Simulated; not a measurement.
# OsW3: one candidate structure

Aim: relax OsW3 from this start, BiF3 (D0_3) type (Fm-3m, No. 225), and see where it ends.

Program: an electronic-structure code. Level of theory: DFT PBE, scalar-relativistic, plane waves, PAW. These are calculated values, not measurements.

### 1 The starting structure

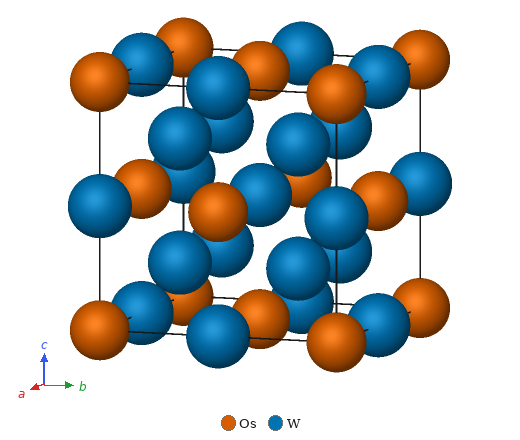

Start, viewed slightly off an axis; osmium orange, tungsten blue. Atoms on the faces are drawn again on the opposite ones. The cell drawn here is the conventional one.

As a file:

```cif
data_structure
_symmetry_space_group_name_H-M 'Fm-3m'
_symmetry_Int_Tables_number 225
_cell_length_a 6.5450
_cell_length_b 6.5450
_cell_length_c 6.5450
_cell_angle_alpha 90.000
_cell_angle_beta 90.000
_cell_angle_gamma 90.000
_cell_volume 280.37
loop_
_atom_site_label
_atom_site_type_symbol
_atom_site_symmetry_multiplicity
_atom_site_Wyckoff_symbol
_atom_site_fract_x
_atom_site_fract_y
_atom_site_fract_z
_atom_site_occupancy
Os1 Os 4 a 0.00000 0.00000 0.00000 1
W1 W 4 b 0.50000 0.00000 0.00000 1
W2 W 8 c 0.25000 0.75000 0.75000 1
```

### 2 Quick check of gap, pressure and forces

The input, input.yaml:

```yaml
crystal:
  lattice:
    - [0.0, 3.272520667, 3.272520667]
    - [3.272520667, 0.0, 3.272520667]
    - [3.272520667, 3.272520667, 0.0]
  atoms:
    - { symbol: Os, position: [0.0, 0.0, 0.0] }
    - { symbol: W, position: [0.5, 0.5, 0.5] }
    - { symbol: W, position: [0.25, 0.25, 0.25] }
    - { symbol: W, position: [0.75, 0.75, 0.75] }
basis:
  ecutwfc: 420
kpoints:
  mp_grid: { grid: [6, 6, 6] }
hamiltonian:
  xc: pbe
scf:
  occupations: { method: gaussian, width: 0.1 }
  lower_state_search: "off"
output:
  forces: true
  stress: true
  eigenvalues: true
```

Launch:

```sh
dft run input.yaml --threads 1 --pin off --max-ram 2560MiB --backend cpu --events-out ev --progress --plain --runs-dir out
```

The program printed, cut to the lines that bear on the results:

```text
[...]
SCF converged after 6 iterations
Free energy (F): -42537.599391 eV
[...]
E sigma→0 (E₀):  -42537.588657 eV
Entropy (-TS):   -0.021467 eV (-5.367 meV/atom)
Fermi energy:    20.354487 eV
[...]
--- Forces (eV/Å), atoms counted from 1 ---
  atom   1  Os    -0.00000000     0.00000000     0.00000000
  atom   2  W      0.00000000     0.00000000     0.00000000
  atom   3  W     -0.00000000    -0.00000000     0.00000000
  atom   4  W     -0.00000000     0.00000000     0.00000000
[...]
--- Stress (GPa, compression-positive) ---
      -26.858604       0.000000       0.000000
        0.000000     -26.858604       0.000000
        0.000000       0.000000     -26.858604
  P = ⅓ Tr σ = -26.8586 GPa (-268.586 kbar)
--- Band table (eV; the first three rows and the last of 16) ---
[...]
```

Wall time 2.9 s (1 thread of Intel Xeon Platinum 8488C (Sapphire Rapids), shared host); peak memory 0.39 GiB.

Read-out: pressure -26.9 GPa, largest force 0.00 eV/Å, gap on this mesh none (metal). With stress or forces this large, a rough relaxation on a coarse mesh goes ahead of the careful one.

### 3 A loose first relaxation

Changes to input.yaml since step 2:

```diff
@@ -13,3 +13,3 @@
 kpoints:
-  mp_grid: { grid: [6, 6, 6] }
+  mp_grid: { grid: [4, 4, 4] }
 hamiltonian:
@@ -23 +23,6 @@
   eigenvalues: true
+relax:
+  adjacent_minimum: "off"
+  f_tol: 0.04
+  max_steps: 70
+  cell: { stress_tol: 0.4 }
```

Launch:

```sh
dft run input.yaml --threads 1 --pin off --max-ram 2560MiB --backend cpu --events-out ev --progress --plain --runs-dir out
```

The program printed:

```text
Warning: RAYON_NUM_THREADS=1 ignored (pool sized by the plan → 1); use --threads N
Engine: dft, x86_64-unknown-linux-gnu
Pseudopotentials: kind: paw
Pseudopotential: Os, paw, valence charge 16, recommended cutoff 420 eV (normal), Os.paw
Pseudopotential: W, paw, valence charge 14, recommended cutoff 420 eV (normal), W.paw
Functional definition: PBE
  parameter kappa = 0.804
  parameter beta = 0.06672455060314922
  exchange = pbe_x(kappa = kappa, mu = beta*pi^2/3)
  correlation = pbe_c(beta = beta)
Crystal: 4 atoms, lattice volume = 70.093 Å³
Basis set: ecut = 420 eV, 1363 PW (Γ), exchange–correlation on 64×64×64 points (8 copies of the dense FFT grid, shifted against one another)
Bands: 35, of which v1, the nominal top of the filled ones, is band 29 counted from 1 (28 counted from 0)
Symmetry: 48 space group operations
Space group: Fm-3m (ITA 225), of the structure as read, at distance tolerance 4.1e-5 Å
k-points: 8 of 64
Non-local potential: Os, projectors of the file, l = 0: 3, l = 1: 2, l = 2: 2, l = 3: 1
Non-local potential: W, projectors of the file, l = 0: 3, l = 1: 2, l = 2: 2, l = 3: 1
PAW form: soft (Blöchl's): semilocal exchange-correlation on the pseudo side does not see the compensation charge
PAW one-centre angular grid: Os, 590 points (default); XC on 64 Gauss nodes
PAW one-centre angular grid: W, 590 points (default); XC on 64 Gauss nodes
Initial density: superposition of atomic densities (neutral atoms: chi_scale 0, normalization atom), corrected by the library's trained network
Initial wavefunctions: pseudopotential atomic-orbital guess
Functional: x = pbe(κ = 0.804, μ = 0.2195149727645171), c = pbe(β = 0.06672455060314922)
SCF iter   1: F=—  HF=-42537.595268 eV  |F-HF|=—  |Δ(HF+E_count)|=         —  Δρ=1.02e-2  dr2=1.56e-1  ethr=1.77e-3  ⟨swp⟩=4.8  Hψ=928  notcnv=0
preconditioner: auto → none  [insulator: Δε(μ)=0.140 eV  Ē_g=4.583 eV  σ=0.100 eV  W_gap=0.68  n_scr=14 (ndim 8)  ℏωp=22.6 eV  f_vac=0.000  D(μ)=6.15/eV (n_scr^D=64)  ε∞_Penn≈25.3]
SCF iter   2: F=—  HF=-42537.577120 eV  |F-HF|=—  |Δ(HF+E_count)|=   1.81e-2  Δρ=2.81e-3  dr2=5.11e-3  ethr=2.69e-4  ⟨swp⟩=1.0  Hψ=344  notcnv=0
SCF iter   3: F=—  HF=-42537.576979 eV  |F-HF|=—  |Δ(HF+E_count)|=   1.41e-4  Δρ=9.06e-4  dr2=2.38e-4  ethr=8.82e-6  ⟨swp⟩=2.0  Hψ=325  notcnv=0
SCF iter   4: F=—  HF=-42537.577046 eV  |F-HF|=—  |Δ(HF+E_count)|=   6.68e-5  Δρ=6.83e-5  dr2=4.18e-6  ethr=4.09e-7  ⟨swp⟩=2.0  Hψ=355  notcnv=0
SCF iter   5: F=—  HF=-42537.577040 eV  |F-HF|=—  |Δ(HF+E_count)|=   5.89e-6  Δρ=1.48e-5  dr2=1.08e-7  ethr=7.21e-9  ⟨swp⟩=2.4  Hψ=435  notcnv=0
SCF iter   6: F=-42537.577040 eV  HF=-42537.577040 eV  |F-HF|=5.17e-10  |Δ(HF+E_count)|=   7.32e-9  Δρ=2.41e-6  dr2=2.09e-9  ethr=1.72e-10  ⟨swp⟩=6.2  Hψ=1040  notcnv=0
SCF 1 converged in 6 iterations: F = -42537.577040 eV  dr2 = 2.09e-9
relax step   1: F+E_penalty+E_count = -42537.57704010 eV  Δ(F+E_penalty+E_count) = +0.000e0 eV  max|allowed force component| = 9.252e-18 eV/Å  Δτ_max = 0.0000 Å  P = -27.055 GPa  Ω = 70.093 Å³  (6 SCF iters, dr2 threshold 1.00e-7 eV, accepted)
Crystal: 4 atoms, lattice volume = 60.334 Å³
Basis set: ecut = 420 eV, 1243 PW (Γ), exchange–correlation on 64×64×64 points (8 copies of the dense FFT grid, shifted against one another)
Initial density: handed on by an earlier stage of this run
Initial wavefunctions: those handed on with the density
iter 1 solved again at ethr=1.92e-4 eV; its pass at ethr=3.10e-3 eV (dr2=1.11e-1 eV) is discarded
SCF iter   1: F=—  HF=-42538.177866 eV  |F-HF|=—  |Δ(HF+E_count)|=         —  Δρ=1.04e-2  dr2=1.12e-1  ethr=1.92e-4  ⟨swp⟩=1.0  Hψ=1504  notcnv=0
preconditioner: auto → none  [insulator: Δε(μ)=0.397 eV  Ē_g=5.453 eV  σ=0.100 eV  W_gap=0.63  n_scr=14 (ndim 8)  ℏωp=24.4 eV  f_vac=0.000  D(μ)=6.97/eV (n_scr^D=112)  ε∞_Penn≈21.0]
SCF iter   2: F=—  HF=-42538.167185 eV  |F-HF|=—  |Δ(HF+E_count)|=   1.07e-2  Δρ=3.72e-3  dr2=9.64e-3  ethr=1.92e-4  ⟨swp⟩=1.5  Hψ=289  notcnv=0
SCF iter   3: F=—  HF=-42538.166813 eV  |F-HF|=—  |Δ(HF+E_count)|=   3.72e-4  Δρ=7.38e-4  dr2=2.08e-4  ethr=1.66e-5  ⟨swp⟩=1.8  Hψ=299  notcnv=0
SCF iter   4: F=—  HF=-42538.166857 eV  |F-HF|=—  |Δ(HF+E_count)|=   4.35e-5  Δρ=1.20e-4  dr2=5.05e-6  ethr=3.58e-7  ⟨swp⟩=2.0  Hψ=382  notcnv=0
iter 5 did not close the SCF: its close was put off for the readings that it lacked (scf_convergence_deferred on its scf_iter line)
SCF iter   5: F=-42538.166858 eV  HF=-42538.166858 eV  |F-HF|=1.27e-7  |Δ(HF+E_count)|=   1.19e-6  Δρ=1.75e-5  dr2=1.71e-7  ethr=8.70e-9  ⟨swp⟩=2.2  Hψ=374  notcnv=0
SCF iter   6: F=-42538.166858 eV  HF=-42538.166858 eV  |F-HF|=1.34e-9  |Δ(HF+E_count)|=   5.29e-9  Δρ=1.65e-6  dr2=1.78e-9  ethr=2.95e-10  ⟨swp⟩=2.5  Hψ=934  notcnv=0
SCF 2 converged in 6 iterations: F = -42538.166858 eV  dr2 = 1.78e-9
relax step   2: F+E_penalty+E_count = -42538.16685777 eV  Δ(F+E_penalty+E_count) = -5.898e-1 eV  max|allowed force component| = 4.510e-17 eV/Å  Δτ_max = 0.0000 Å  P = +13.382 GPa  Ω = 60.334 Å³  energy of the carried Pulay correction = +3.906e-3 eV  (6 SCF iters, dr2 threshold 4.00e-7 eV, accepted)
Crystal: 4 atoms, lattice volume = 63.248 Å³
iter 1 solved again at ethr=2.83e-5 eV; its pass at ethr=3.10e-3 eV (dr2=1.64e-2 eV) is discarded
SCF iter   1: F=—  HF=-42538.260621 eV  |F-HF|=—  |Δ(HF+E_count)|=         —  Δρ=3.66e-3  dr2=1.59e-2  ethr=2.83e-5  ⟨swp⟩=1.0  Hψ=1231  notcnv=0
preconditioner: auto → none  [insulator: Δε(μ)=0.460 eV  Ē_g=5.188 eV  σ=0.100 eV  W_gap=0.74  n_scr=14 (ndim 8)  ℏωp=23.8 eV  f_vac=0.000  D(μ)=7.99/eV (n_scr^D=112)  ε∞_Penn≈22.1]
SCF iter   2: F=—  HF=-42538.259230 eV  |F-HF|=—  |Δ(HF+E_count)|=   1.39e-3  Δρ=1.33e-3  dr2=1.57e-3  ethr=2.75e-5  ⟨swp⟩=1.5  Hψ=289  notcnv=0
SCF iter   3: F=—  HF=-42538.259164 eV  |F-HF|=—  |Δ(HF+E_count)|=   6.59e-5  Δρ=2.39e-4  dr2=2.32e-5  ethr=2.71e-6  ⟨swp⟩=1.9  Hψ=305  notcnv=0
SCF iter   4: F=—  HF=-42538.259163 eV  |F-HF|=—  |Δ(HF+E_count)|=   5.53e-7  Δρ=3.80e-5  dr2=4.66e-7  ethr=4.00e-8  ⟨swp⟩=2.0  Hψ=376  notcnv=0
iter 5 did not close the SCF: its close was put off for the readings that it lacked (scf_convergence_deferred on its scf_iter line)
SCF iter   5: F=-42538.259164 eV  HF=-42538.259164 eV  |F-HF|=7.26e-9  |Δ(HF+E_count)|=   1.54e-7  Δρ=5.23e-6  dr2=1.14e-8  ethr=8.04e-10  ⟨swp⟩=2.1  Hψ=394  notcnv=0
SCF iter   6: F=-42538.259164 eV  HF=-42538.259164 eV  |F-HF|=1.31e-10  |Δ(HF+E_count)|=   1.00e-9  Δρ=8.09e-7  dr2=2.48e-10  ethr=1.96e-11  ⟨swp⟩=2.2  Hψ=806  notcnv=0
SCF 3 converged in 6 iterations: F = -42538.259164 eV  dr2 = 2.48e-10
relax step   3: F+E_penalty+E_count = -42538.25916354 eV  Δ(F+E_penalty+E_count) = -9.231e-2 eV  max|allowed force component| = 3.007e-17 eV/Å  Δτ_max = 0.0000 Å  P = -2.401 GPa  Ω = 63.248 Å³  energy of the carried Pulay correction = +2.680e-3 eV  (6 SCF iters, dr2 threshold 4.00e-7 eV, accepted)
Crystal: 4 atoms, lattice volume = 62.763 Å³
iter 1 solved again at ethr=7.76e-7 eV; its pass at ethr=3.10e-3 eV (dr2=4.50e-4 eV) is discarded
SCF iter   1: F=—  HF=-42538.263135 eV  |F-HF|=—  |Δ(HF+E_count)|=         —  Δρ=5.74e-4  dr2=3.80e-4  ethr=7.76e-7  ⟨swp⟩=2.0  Hψ=1236  notcnv=0
preconditioner: auto → none  [insulator: Δε(μ)=0.440 eV  Ē_g=5.227 eV  σ=0.100 eV  W_gap=0.72  n_scr=14 (ndim 8)  ℏωp=23.9 eV  f_vac=0.000  D(μ)=7.74/eV (n_scr^D=112)  ε∞_Penn≈21.9]
SCF iter   2: F=—  HF=-42538.263106 eV  |F-HF|=—  |Δ(HF+E_count)|=   2.87e-5  Δρ=2.01e-4  dr2=3.24e-5  ethr=6.56e-7  ⟨swp⟩=1.5  Hψ=289  notcnv=0
SCF iter   3: F=—  HF=-42538.263104 eV  |F-HF|=—  |Δ(HF+E_count)|=   2.52e-6  Δρ=4.84e-5  dr2=1.83e-6  ethr=5.59e-8  ⟨swp⟩=1.4  Hψ=297  notcnv=0
iter 4 did not close the SCF: its close was put off for the readings that it lacked (scf_convergence_deferred on its scf_iter line)
SCF iter   4: F=-42538.263103 eV  HF=-42538.263103 eV  |F-HF|=1.20e-8  |Δ(HF+E_count)|=   7.34e-8  Δρ=8.83e-6  dr2=2.90e-8  ethr=3.16e-9  ⟨swp⟩=2.0  Hψ=379  notcnv=0
iter 5 did not close the SCF: its close was put off for the readings that it lacked (scf_convergence_deferred on its scf_iter line)
SCF iter   5: F=-42538.263103 eV  HF=-42538.263103 eV  |F-HF|=2.27e-9  |Δ(HF+E_count)|=   2.73e-9  Δρ=1.93e-6  dr2=2.79e-9  ethr=4.99e-11  ⟨swp⟩=2.2  Hψ=390  notcnv=0
SCF iter   6: F=-42538.263103 eV  HF=-42538.263103 eV  |F-HF|=7.28e-12  |Δ(HF+E_count)|=  2.91e-10  Δρ=1.65e-7  dr2=1.74e-11  ethr=4.80e-12  ⟨swp⟩=1.1  Hψ=675  notcnv=0
SCF 4 converged in 6 iterations: F = -42538.263103 eV  dr2 = 1.74e-11
relax step   4: F+E_penalty+E_count = -42538.26310349 eV  Δ(F+E_penalty+E_count) = -3.940e-3 eV  max|allowed force component| = 3.469e-17 eV/Å  Δτ_max = 0.0000 Å  P = -0.053 GPa  Ω = 62.763 Å³  energy of the carried Pulay correction = +2.880e-3 eV  (6 SCF iters, dr2 threshold 4.00e-7 eV, accepted)
Basis set: ecut = 420 eV, 1243 PW (Γ), exchange–correlation on 60×60×60 points (8 copies of the dense FFT grid, shifted against one another)
Initial wavefunctions: pseudopotential atomic-orbital guess (no wavefunctions were taken with the density)
iter 1 solved again at ethr=3.90e-8 eV; its pass at ethr=3.10e-3 eV (dr2=2.26e-5 eV) is discarded
SCF iter   1: F=—  HF=-42538.259956 eV  |F-HF|=—  |Δ(HF+E_count)|=         —  Δρ=3.14e-4  dr2=8.81e-6  ethr=3.90e-8  ⟨swp⟩=3.9  Hψ=1661  notcnv=0
preconditioner: auto → none  [insulator: Δε(μ)=0.445 eV  Ē_g=5.228 eV  σ=0.100 eV  W_gap=0.73  n_scr=14 (ndim 8)  ℏωp=23.9 eV  f_vac=0.000  D(μ)=7.77/eV (n_scr^D=112)  ε∞_Penn≈21.9]
SCF iter   2: F=—  HF=-42538.259956 eV  |F-HF|=—  |Δ(HF+E_count)|=   5.25e-7  Δρ=1.52e-4  dr2=1.86e-6  ethr=1.52e-8  ⟨swp⟩=2.0  Hψ=354  notcnv=0
SCF iter   3: F=—  HF=-42538.259963 eV  |F-HF|=—  |Δ(HF+E_count)|=   7.43e-6  Δρ=1.12e-5  dr2=3.14e-8  ethr=3.21e-9  ⟨swp⟩=2.5  Hψ=495  notcnv=0
iter 4 did not close the SCF: its close was put off for the readings that it lacked (scf_convergence_deferred on its scf_iter line)
SCF iter   4: F=-42538.259963 eV  HF=-42538.259963 eV  |F-HF|=2.98e-10  |Δ(HF+E_count)|=   6.05e-9  Δρ=2.54e-6  dr2=9.97e-10  ethr=5.41e-11  ⟨swp⟩=2.8  Hψ=521  notcnv=0
iter 5 did not close the SCF: its close was put off for the readings that it lacked (scf_convergence_deferred on its scf_iter line)
SCF iter   5: F=-42538.259963 eV  HF=-42538.259963 eV  |F-HF|=1.46e-11  |Δ(HF+E_count)|=  3.93e-10  Δρ=3.31e-7  dr2=1.79e-11  ethr=1.72e-12  ⟨swp⟩=2.2  Hψ=511  notcnv=0
SCF iter   6: F=-42538.259963 eV  HF=-42538.259963 eV  |F-HF|=1.46e-11  |Δ(HF+E_count)|=  2.91e-11  Δρ=3.27e-8  dr2=4.59e-13  ethr=1.00e-12  ⟨swp⟩=1.0  Hψ=592  notcnv=0
SCF 5 converged in 6 iterations: F = -42538.259963 eV  dr2 = 4.59e-13
relax step   5: F+E_penalty+E_count = -42538.25996338 eV  Δ(F+E_penalty+E_count) = +3.140e-3 eV  max|allowed force component| = 6.939e-17 eV/Å  Δτ_max = 0.0000 Å  P = -0.046 GPa  Ω = 62.763 Å³  stress off target by 4.62e-2 GPa  SCF on the basis re-selected at this cell (its energy is not comparable with the rows above)  (6 SCF iters)
basis re-selected at this cell: Δ(F+E_penalty+E_count) = +3.140e-3 eV, ΔP = +0.007 GPa vs the last step (what re-selecting the basis moved, of the pressure what is left beyond the Pulay correction that the steps carried, after the strain that the cell walked since its last selection, with what the two solves' SCF thresholds leave and, on support functions, any second-order correction that the steps lacked; it is no measure of the basis error at this ecutwfc). The dense FFT grid was sized anew with the basis: this SCF ran on 30×30×30 points, the steps before it on 32×32×32, so part of this shift can come from that change (see relax.cell in the input reference). This SCF's stress stands 4.62e-2 GPa from its target on what of the cell is left free (relax.cell.stress_tol is 4.00e-1 GPa) and its largest allowed force component is 6.94e-17 eV/Å (relax.f_tol is 4.00e-2 eV/Å): within both
SCF converged after 6 iterations
Free energy (F): -42538.259963 eV
Harris-Foulkes:  -42538.259963 eV  (|F-HF|=1.46e-11)
Internal energy: -42538.221128 eV  (E = F + TS)
E sigma→0 (E₀):  -42538.240546 eV
Entropy (-TS):   -0.038835 eV (-9.709 meV/atom)
Fermi energy:    23.317553 eV
--- Per-component energies (eV) ---
  E_band       = -344.607148
  E_kinetic    = 1910.499018
  E_local      = -2696.649778  (includes V_loc(G=0)·N_el)
  E_nonlocal   = 0.128575
  E_hartree    = 1012.653326
  E_xc         = -1066.934675
  E_vxc        = -999.676192  (∫ρ·V_xc dr)
  E_paw        = -34699.148571  (= ΣΔE_a)
  E_vpaw       = -584.215179  (= ΣTr[D̂ρ^β])
  E_aug_tail   = -0.000244  (compensation charges beyond the density's cutoff)
  E_ewald      = -6998.768780
  E_smearing   = -0.038835  (= −TS)
  E_closure    = 0.000000  (closes the sum)
  Σ components = -42538.259963   (vs F -42538.259963, Δ=0.00e0)
--- Forces (eV/Å), atoms counted from 1 ---
  atom   1  Os    -0.00000000     0.00000000     0.00000000
  atom   2  W      0.00000000    -0.00000000    -0.00000000
  atom   3  W     -0.00000000     0.00000000     0.00000000
  atom   4  W      0.00000000    -0.00000000    -0.00000000
  max |Σ_I F_I| component: 3.70e-17 eV/Å
--- Stress (GPa, compression-positive) ---
       -0.046150       0.000000      -0.000000
        0.000000      -0.046150       0.000000
        0.000000       0.000000      -0.046150
  P = ⅓ Tr σ = -0.0462 GPa (-0.462 kbar)
--- Band table (eV; the first three rows and the last of 8) ---
  k-point 0: bands = ["-63.5683", "-51.2429", "-51.1962", "-50.8321", "-23.0043", "-23.0043", "-23.0043", "-15.6099", "-15.6099", "-15.6099", "-15.5782", "-15.5782", "-15.5782", "-14.9144", "-14.9144", "-14.9144", "13.0556", "16.7747", "16.7747", "19.2292", "19.2292", "19.2292", "19.7163", "19.7163", "19.7163", "21.3099", "21.3099", "21.3099", "23.7687", "23.7687", "25.7563", "25.7563", "26.1720", "26.1720", "27.3454"]
  k-point 1: bands = ["-63.5683", "-51.2323", "-51.2004", "-50.8391", "-23.0056", "-23.0056", "-23.0037", "-15.7072", "-15.7014", "-15.7014", "-15.4982", "-15.4982", "-15.4278", "-14.9732", "-14.8994", "-14.8994", "14.1118", "17.4685", "17.4685", "18.1641", "18.9800", "18.9800", "19.1689", "19.9008", "19.9008", "20.8143", "20.8143", "22.2923", "23.3600", "23.7334", "23.7334", "25.3710", "25.3710", "25.6432", "25.6432"]
  k-point 2: bands = ["-63.5682", "-51.2156", "-51.2103", "-50.8465", "-23.0069", "-23.0069", "-23.0028", "-15.7468", "-15.7468", "-15.6703", "-15.4729", "-15.4647", "-15.4647", "-14.9700", "-14.8838", "-14.8838", "16.4574", "16.7423", "18.7703", "18.8083", "18.8083", "19.1233", "19.1233", "19.3047", "19.3047", "19.5765", "19.9503", "19.9503", "23.9724", "23.9724", "24.7344", "24.7344", "25.3046", "25.3046", "25.5386"]
  k-point 7: bands = ["-63.5682", "-51.2104", "-51.2104", "-50.8518", "-23.0103", "-23.0046", "-23.0046", "-15.8992", "-15.6762", "-15.6762", "-15.5855", "-15.3533", "-15.3528", "-14.9463", "-14.9463", "-14.8555", "16.8633", "17.0212", "17.0212", "17.0502", "19.3386", "19.8325", "19.8416", "19.8416", "20.3655", "20.6974", "20.7454", "20.7454", "22.8787", "23.3779", "23.3779", "23.8100", "25.8339", "25.8397", "26.0339"]
--- Relaxed structure (4 steps of the walk, 4 accepted, 1 SCFs on fresh bases) ---
  F+E_penalty+E_count = -42538.25996338 eV   max|allowed force component| = 6.939e-17 eV/Å   (the final SCF, on the basis selected at the relaxed cell)
  cell:  # Å, volume = 62.7625 Å³
    - [1.8327416400551698e-33, 3.1542065620394553, 3.1542065620394553]
    - [3.1542065620394553, -5.015756964611966e-34, 3.1542065620394553]
    - [3.1542065620394553, 3.1542065620394553, -2.0381488131582358e-34]
  atoms:
    - { symbol: Os, position: [2.4377808849390502e-34, -3.1324287033114666e-34, -3.7730526152357247e-34] }
    - { symbol: W, position: [0.5, 0.5, 0.5] }
    - { symbol: W, position: [0.25, 0.25, 0.25] }
    - { symbol: W, position: [0.75, 0.75, 0.75] }
```

Run time: 6.9 s. Hardware: 1 thread of Intel Xeon Platinum 8488C (Sapphire Rapids), shared host; peak memory 0.38 GiB.

The steps of the relaxation:

| step | energy from step 1 (eV/cell) | largest force component (eV/Å) | pressure (GPa) | volume (Å³) |
| --- | --- | --- | --- | --- |
| 1 | 0.0000 | 0.0000 | -27.05 | 70.09 |
| 2 | -0.5898 | 0.0000 | 13.38 | 60.33 |
| 3 | -0.6821 | 0.0000 | -2.40 | 63.25 |
| 4 | -0.6861 | 0.0000 | -0.05 | 62.76 |
| 5 | -0.6829 | 0.0000 | -0.05 | 62.76 |

Step 1 is the start. Step 5 repeats the geometry before it on a plane-wave basis chosen anew for that cell, so its energy need not be comparable with the rows above.

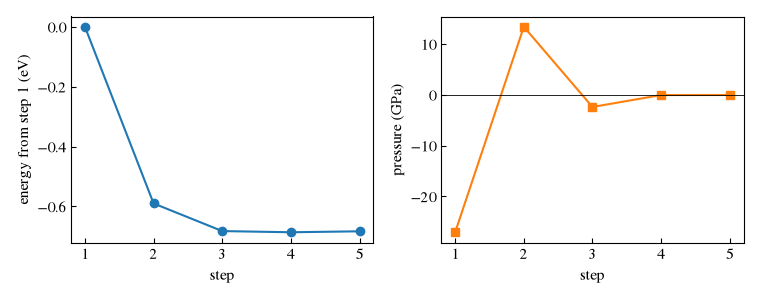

Energy and pressure along the relaxation.

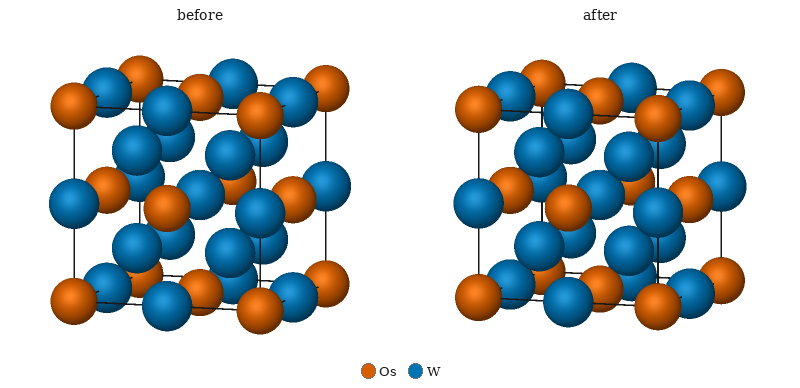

Before and after, at one scale.

Lengths and angles in the start's conventional setting:

|  | before | after | change |
| --- | --- | --- | --- |
| a (Å) | 6.545 | 6.308 | -3.6 % |
| b (Å) | 6.545 | 6.308 | -3.6 % |
| c (Å) | 6.545 | 6.308 | -3.6 % |
| volume (Å³/atom) | 17.52 | 15.69 | -10.5 % |
| shortest distance (Å) | 2.834 | 2.732 | -3.6 % |
| space group (0.01 Å) | Fm-3m | Fm-3m | same |

Forces and stress were held to the start's 48 operations: a distortion of lower symmetry was not tested.

(Continued in part 2 of 3.)
